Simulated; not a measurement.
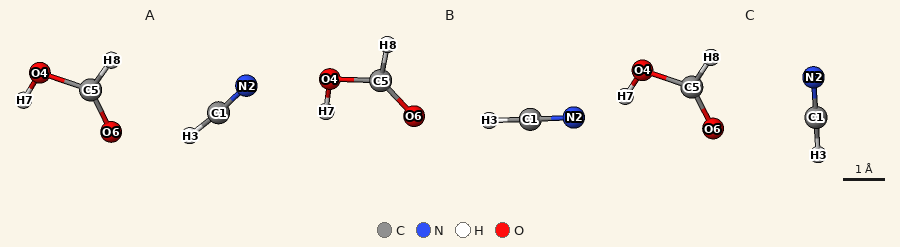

3 geometries from one relaxation of C2H3NO2 (coarse preliminary run), in shuffled order. The picture is a ball-and-stick view, seen at a tilt.

Method: RKS PBE-D4/def2-SVP. Settings: force threshold 0.03 eV/Å; at most 250 steps.

Q: Order the frames from highest to lowest energy.

A: C, A, B. They are steps 0, 12, 31, at +0.224 eV, +0.036 eV relative to the last. The largest move after the best rigid fit is that of N2, 1.77 Å. By element the largest moves are N 1.77 Å, H 1.12 Å, O 0.42 Å, C 0.38 Å. Near-neighbour distances that change, for instance: C1–H3 1.057 → 1.101 Å, C1–N2 1.139 → 1.168 Å, C5–O6 1.196 → 1.216 Å, O4–C5 1.319 → 1.338 Å. Among the angles between lasting bonds that change: C5–O4–H7 110.9° → 106.8°. The energy falls by 0.224 eV in 26 accepted moves (31 points after the start). The largest force component goes from 3.3 to 0.022 eV/Å. The line search rejected the trial steps at points 6, 10, 17, 21, 24 of the run, counted from 0. The forces were under the threshold at step 23 (counted from 0), but the run went on from there. Cost: 20 s on 4 threads of Arm Neoverse V2 (shared host).

Limits of the set-up: the start holds two separate molecules, 2.6 Å apart at their closest, whose relative position is a soft coordinate.
